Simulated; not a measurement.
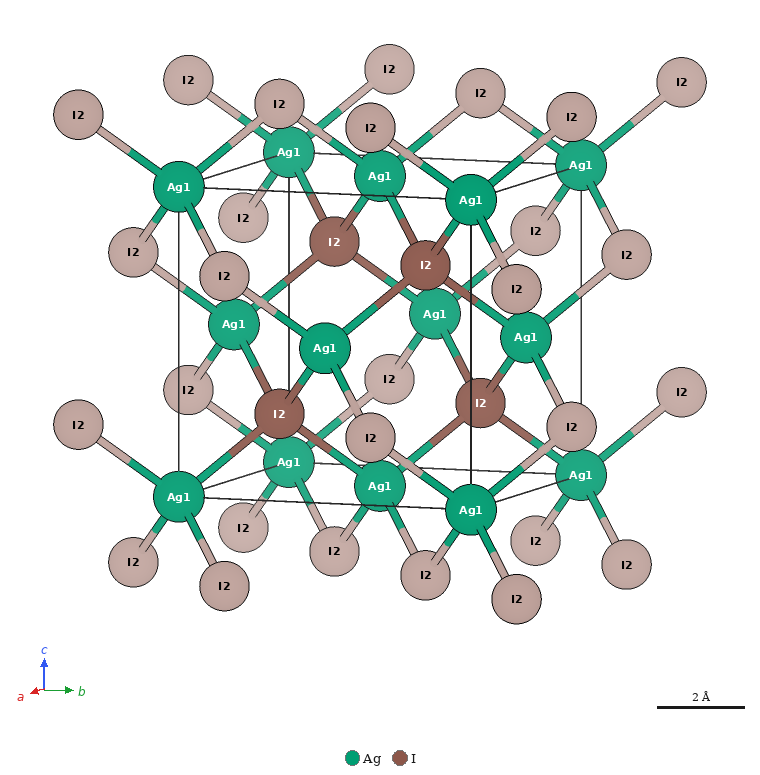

**Figure 1.** The structure (ball-and-stick view of the cell 4 times as large as that of the calculation, set on its symmetry axes, seen slightly off an axis; neighbours outside the cell are drawn fainter; atoms are numbered from 1 in the order of the input). An atom can appear more than once, as a periodic image.

## AgI: a changed input and its effect

System: AgI (F-43m, 2 atoms in the cell).
Method of the first run: DFT PBEsol, scalar-relativistic, plane waves, PAW, no spin polarisation.

Text and figures count atoms from 1; the logs count them from 0 in places.

Input, the first run:
```yaml
crystal:
  lattice:
    - [0.0, 3.5974695273, 3.5974695273]
    - [3.5974695273, 0.0, 3.5974695273]
    - [3.5974695273, 3.5974695273, 0.0]
  atoms:
    - { symbol: Ag, position: [0.0, 0.0, 0.0] }
    - { symbol: I, position: [0.25, 0.25, 0.25] }
basis:
  ecutwfc: 420
kpoints:
  mp_grid: { grid: [4, 4, 4] }
hamiltonian:
  xc: pbesol
scf:
  occupations: { method: gaussian, width: 0.05 }
output:
  forces: true
  stress: true
  eigenvalues: true
```

Launched with:
```bash
dft run input.yaml --threads 1 --pin off --max-ram 1228MiB --backend cpu --events-out ev --progress --plain --runs-dir out
```

Hardware: 1 thread of Arm Neoverse V2, 128 GiB of memory available, shared host.

Output, shortened to warnings, some set-up lines, iterations and results (the first run):
```
Basis set: ecut = 420 eV, 1837 PW (Γ), exchange–correlation on 72×72×72 points (8 copies of the dense FFT grid, shifted against one another)
Symmetry: 24 space group operations
k-points: 8 of 64 (time reversal used)
Initial density: superposition of atomic densities (neutral atoms: chi_scale 0, normalization atom), corrected by the library's trained network
[...]
SCF iter   1: F=—  HF=-14954.379315 eV  |F-HF|=—  |Δ(HF+E_count)|=         —  Δρ=3.93e-3  dr2=1.37e-2  ethr=1.77e-3  ⟨swp⟩=6.4  Hψ=828  notcnv=0
SCF iter   2: F=—  HF=-14954.376097 eV  |F-HF|=—  |Δ(HF+E_count)|=   3.22e-3  Δρ=1.44e-3  dr2=1.19e-3  ethr=3.81e-5  ⟨swp⟩=2.0  Hψ=407  notcnv=0
SCF iter   3: F=—  HF=-14954.375909 eV  |F-HF|=—  |Δ(HF+E_count)|=   1.87e-4  Δρ=6.54e-4  dr2=2.43e-4  ethr=3.31e-6  ⟨swp⟩=2.0  Hψ=312  notcnv=0
SCF iter   4: F=—  HF=-14954.375921 eV  |F-HF|=—  |Δ(HF+E_count)|=   1.16e-5  Δρ=2.64e-4  dr2=3.77e-5  ethr=6.75e-7  ⟨swp⟩=2.0  Hψ=239  notcnv=0
SCF iter   5: F=—  HF=-14954.375938 eV  |F-HF|=—  |Δ(HF+E_count)|=   1.67e-5  Δρ=3.48e-5  dr2=7.27e-7  ethr=1.05e-7  ⟨swp⟩=2.0  Hψ=241  notcnv=0
SCF iter   6: F=-14954.375938 eV  HF=-14954.375938 eV  |F-HF|=6.62e-8  |Δ(HF+E_count)|=   6.52e-7  Δρ=6.90e-6  dr2=2.00e-8  ethr=2.78e-10  ⟨swp⟩=7.0  Hψ=819  notcnv=0
SCF 1 converged in 6 iterations: F = -14954.375938 eV  dr2 = 2.00e-8
SCF converged after 6 iterations
Free energy (F): -14954.375938 eV
Harris-Foulkes:  -14954.375938 eV  (|F-HF|=6.62e-8)
Internal energy: -14954.375938 eV  (E = F + TS)
E sigma→0 (E₀):  -14954.375938 eV
Fermi energy:    3.473927 eV
--- Per-component energies (eV) ---
  E_band       = -887.428645
  E_kinetic    = 713.987535
  E_local      = -6161.445505  (includes V_loc(G=0)·N_el)
  E_nonlocal   = -2.596968
  E_hartree    = 2876.554792
  E_xc         = -306.356302
  E_vxc        = -356.711534  (∫ρ·V_xc dr)
  E_paw        = -8574.669233  (= ΣΔE_a)
  E_vpaw       = -833.774846  (= ΣTr[D̂ρ^β])
  E_aug_tail   = 0.000315  (compensation charges beyond the density's cutoff)
  E_ewald      = -3500.585454
  E_core_change = 0.734881  (= ΣΔE_core)
  E_smearing   = -0.000000  (= −TS)
  E_closure    = -0.000000  (closes the sum)
  Σ components = -14954.375938   (vs F -14954.375938, Δ=0.00e0)
--- Forces (eV/Å), atoms counted from 1 ---
  atom   1  Ag     0.00000000    -0.00000000     0.00000000
  atom   2  I     -0.00000000     0.00000000    -0.00000000
  max |Σ_I F_I| component: 3.24e-17 eV/Å
--- Stress (GPa, compression-positive) ---
       -4.607088       0.000000      -0.000000
        0.000000      -4.607088       0.000000
       -0.000000       0.000000      -4.607088
  P = ⅓ Tr σ = -4.6071 GPa (-46.071 kbar)
```

For the second run the input was changed thus:
```diff
-    - [0.0, 3.5974695273, 3.5974695273]
-    - [3.5974695273, 0.0, 3.5974695273]
-    - [3.5974695273, 3.5974695273, 0.0]
+    - [0.0, 3.296297611, 3.296297611]
+    - [3.296297611, 0.0, 3.296297611]
+    - [3.296297611, 3.296297611, 0.0]
```

Predict how the results change.

With the same functional and potentials, the second run lies 248.7 meV per atom lower. The gap on the mesh goes from 1.29 to 1.20 eV. The pressure goes from −4.61 to −1.74 GPa. The volume per atom goes from 46.56 to 35.82 Å³. The number of SCF iterations is the same. The plane waves at Γ go from 1837 to 1411.

Output, shortened to warnings, some set-up lines, iterations and results (the second run):
```
Basis set: ecut = 420 eV, 1411 PW (Γ), exchange–correlation on 64×64×64 points (8 copies of the dense FFT grid, shifted against one another)
Symmetry: 24 space group operations
k-points: 8 of 64 (time reversal used)
Initial density: superposition of atomic densities (neutral atoms: chi_scale 0, normalization atom), corrected by the library's trained network
[...]
SCF iter   1: F=—  HF=-14954.876686 eV  |F-HF|=—  |Δ(HF+E_count)|=         —  Δρ=4.09e-3  dr2=1.17e-2  ethr=1.77e-3  ⟨swp⟩=5.6  Hψ=834  notcnv=0
SCF iter   2: F=—  HF=-14954.873576 eV  |F-HF|=—  |Δ(HF+E_count)|=   3.11e-3  Δρ=1.66e-3  dr2=1.40e-3  ethr=3.25e-5  ⟨swp⟩=2.0  Hψ=407  notcnv=0
SCF iter   3: F=—  HF=-14954.873347 eV  |F-HF|=—  |Δ(HF+E_count)|=   2.29e-4  Δρ=6.95e-4  dr2=2.19e-4  ethr=3.89e-6  ⟨swp⟩=2.1  Hψ=312  notcnv=0
SCF iter   4: F=—  HF=-14954.873379 eV  |F-HF|=—  |Δ(HF+E_count)|=   3.20e-5  Δρ=2.83e-4  dr2=2.74e-5  ethr=6.08e-7  ⟨swp⟩=2.0  Hψ=236  notcnv=0
SCF iter   5: F=—  HF=-14954.873383 eV  |F-HF|=—  |Δ(HF+E_count)|=   4.47e-6  Δρ=3.54e-5  dr2=5.73e-7  ethr=7.61e-8  ⟨swp⟩=2.0  Hψ=248  notcnv=0
SCF iter   6: F=-14954.873384 eV  HF=-14954.873384 eV  |F-HF|=3.93e-8  |Δ(HF+E_count)|=   1.11e-6  Δρ=4.91e-6  dr2=1.38e-8  ethr=2.78e-10  ⟨swp⟩=7.1  Hψ=807  notcnv=0
SCF 1 converged in 6 iterations: F = -14954.873384 eV  dr2 = 1.38e-8
SCF converged after 6 iterations
Free energy (F): -14954.873384 eV
Harris-Foulkes:  -14954.873384 eV  (|F-HF|=3.93e-8)
Internal energy: -14954.873384 eV  (E = F + TS)
E sigma→0 (E₀):  -14954.873384 eV
Fermi energy:    6.640947 eV
--- Per-component energies (eV) ---
  E_band       = -800.638529
  E_kinetic    = 716.411737
  E_local      = -5610.182501  (includes V_loc(G=0)·N_el)
  E_nonlocal   = -3.233480
  E_hartree    = 2644.530151
  E_xc         = -308.501868
  E_vxc        = -359.669422  (∫ρ·V_xc dr)
  E_paw        = -8574.210129  (= ΣΔE_a)
  E_vpaw       = -833.032155  (= ΣTr[D̂ρ^β])
  E_aug_tail   = 0.000304  (compensation charges beyond the density's cutoff)
  E_ewald      = -3820.422481
  E_core_change = 0.734881  (= ΣΔE_core)
  E_smearing   = -0.000000  (= −TS)
  E_closure    = 0.000000  (closes the sum)
  Σ components = -14954.873384   (vs F -14954.873384, Δ=0.00e0)
--- Forces (eV/Å), atoms counted from 1 ---
  atom   1  Ag     0.00000000    -0.00000000     0.00000000
  atom   2  I     -0.00000000     0.00000000     0.00000000
  max |Σ_I F_I| component: 1.39e-17 eV/Å
--- Stress (GPa, compression-positive) ---
       -1.744518       0.000000      -0.000000
        0.000000      -1.744518       0.000000
       -0.000000       0.000000      -1.744518
  P = ⅓ Tr σ = -1.7445 GPa (-17.445 kbar)
```

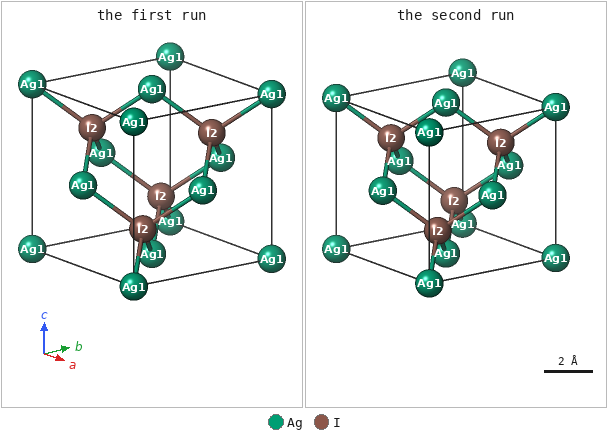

**Figure 2.** The two input geometries at one scale (ball-and-stick view of the cell 4 times as large as that of the calculation, set on its symmetry axes, seen at an oblique angle). The atoms keep their places relative to the cell (all moves are under 0.005 Å). The volume changes by −23.1 %, with a = b = c 7.195 → 6.593 Å (−8.4 %). Among the contacts that change: Ag1–I2 3.115 → 2.855 Å.

The two runs side by side:

| quantity | the first run | the second run |
| --- | --- | --- |
| outcome | converged | converged |
| free energy per atom (eV) | −7477.1880 | −7477.4367 |
| gap on the mesh (eV) | 1.29 | 1.20 |
| pressure (GPa) | −4.61 | −1.74 |
| volume per atom (Å³) | 46.56 | 35.82 |
| largest force (eV/Å) | 0.000 | 0.000 |
| SCF iterations | 6 | 6 |
| irreducible k-points | 8 | 8 |
| plane waves at Γ | 1837 | 1411 |
| wall time (shared host) | 1.7 s | 1.5 s |
